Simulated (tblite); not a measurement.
**Polarizability calculation, with input and output: CH$_{5}$NSSi**

The run: polarizability calculation of CH$_{5}$NSSi, SMILES CS[Si]N. Method and program: GFN2-xTB, R-SCC (tblite 0.8.0).

The geometry comes from this level: GFN2-xTB.

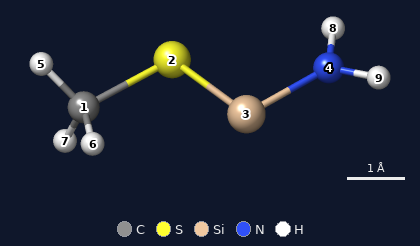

Figure 1. The input geometry (ball-and-stick view, seen at a tilt; atoms are numbered from 1 in the order of the input). Bond lengths as drawn: C–H 1.09 Å, C–S 1.82 Å, H–N 1.00 to 1.01 Å, N–Si 1.70 Å and S–Si 2.19 Å.

**Results in brief**

| quantity | value |
| --- | --- |
| outcome | converged |
| total energy | −12.577394 hartree |
| basis functions | 31 |
| largest force | 0.020 eV/Å |
| HOMO | −9.25 eV |
| LUMO | −6.43 eV |
| dipole moment | 2.28 D |
| hardware | 1 thread of Intel Xeon @ 2.50GHz (Skylake/Cascade Lake), 189 GiB of memory available, shared host |
| peak memory | 0.067 GiB |

**Input file (calc.py)**
```python
import json
import numpy as np
from tblite.interface import Calculator
from tblite.library import ffi
from tblite.interface import symbols_to_numbers

symbols = list(map(str, np.loadtxt("input.xyz", skiprows=2, usecols=0, dtype=str, ndmin=1)))
numbers = np.array(symbols_to_numbers(symbols))
positions = np.loadtxt("input.xyz", skiprows=2, usecols=(1, 2, 3), ndmin=2) / 0.52917721

def dipole(field):
    calc = Calculator("GFN2-xTB", numbers, positions, charge=0, uhf=0)
    calc.set("verbosity", 0)
    calc.set("accuracy", 0.01)
    calc.add("electric-field", ffi.new("double[3]", list(field)))
    return calc.singlepoint()

F = 0.001  # field step, atomic units
wfn = dipole([0.0, 0.0, 0.0])
alpha = np.array([(dipole(F * v).get('dipole') - dipole(-F * v).get('dipole')) / (2 * F) for v in np.eye(3)])
print(f"E = {wfn.get('energy'):.8f} Eh")
print("polarizability tensor (bohr^3)")
for row in alpha:
    print("".join(f"{v:12.4f}" for v in row))
w = np.linalg.eigvalsh((alpha + alpha.T) / 2)
print("principal values", np.round(w, 3), " isotropic %.3f" % w.mean())
out = {k: np.asarray(wfn.get(k)).tolist() for k in ("energy", "gradient", "charges", "dipole", "orbital-energies", "orbital-occupations")}
out.update(symbols=symbols, positions=(positions * 0.529177210903).tolist(), alpha=alpha.tolist())
json.dump(out, open("results.json", "w"))
```

**File input.xyz**
```
9
start geometry
C     -0.531060     0.452540    -1.844600
S      0.685320     0.458140    -0.494610
Si    -0.506760    -0.601560     1.008270
N      0.629250    -0.563460     2.277500
H     -0.695620     1.479930    -2.157980
H     -1.463810     0.009420    -1.502650
H     -0.125010    -0.120530    -2.673890
H      1.543700    -0.140190     2.208520
H      0.463990    -0.974300     3.179430
```

Launch command:
```bash
python calc.py
```

**Output**
```
E = -12.57739394 Eh
polarizability tensor (bohr^3)
     60.8529      5.2223     -6.6022
      5.2226     62.9997    -17.6047
     -6.6018    -17.6045     94.3568
principal values [ 54.282  60.121 103.806]  isotropic 72.736
```

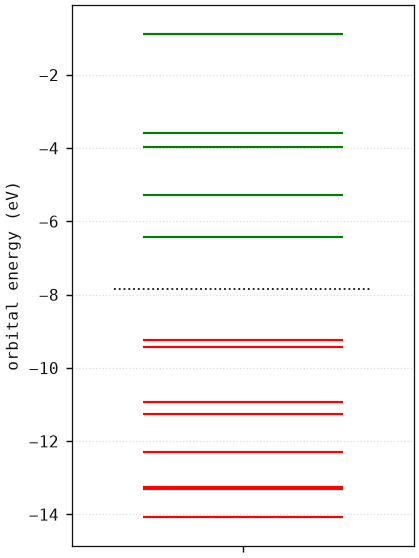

Figure 2. Orbital energies near the frontier; the dotted line parts filled from empty levels, and levels within 0.02 eV of each other stand side by side. Highest filled −9.25 eV, lowest empty −6.43 eV, 2.82 eV apart.

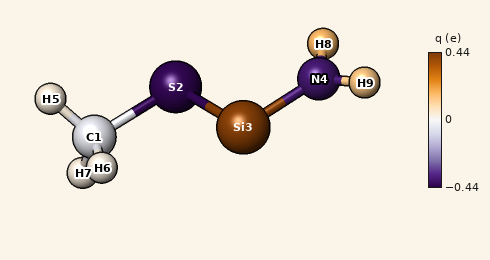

Figure 3. Mulliken charges, as the colour of each atom (ball-and-stick view, seen at a tilt; atoms are numbered from 1 in the order of the input). By element: C −0.04, S −0.42, Si +0.42, N −0.38 and H +0.03 to +0.17 e.

Cost: the tblite run behind this (9 atoms in its input) took 0.47 s on one thread of Intel Xeon at 2.5 GHz (Skylake/Cascade Lake). The machine was shared with other jobs.
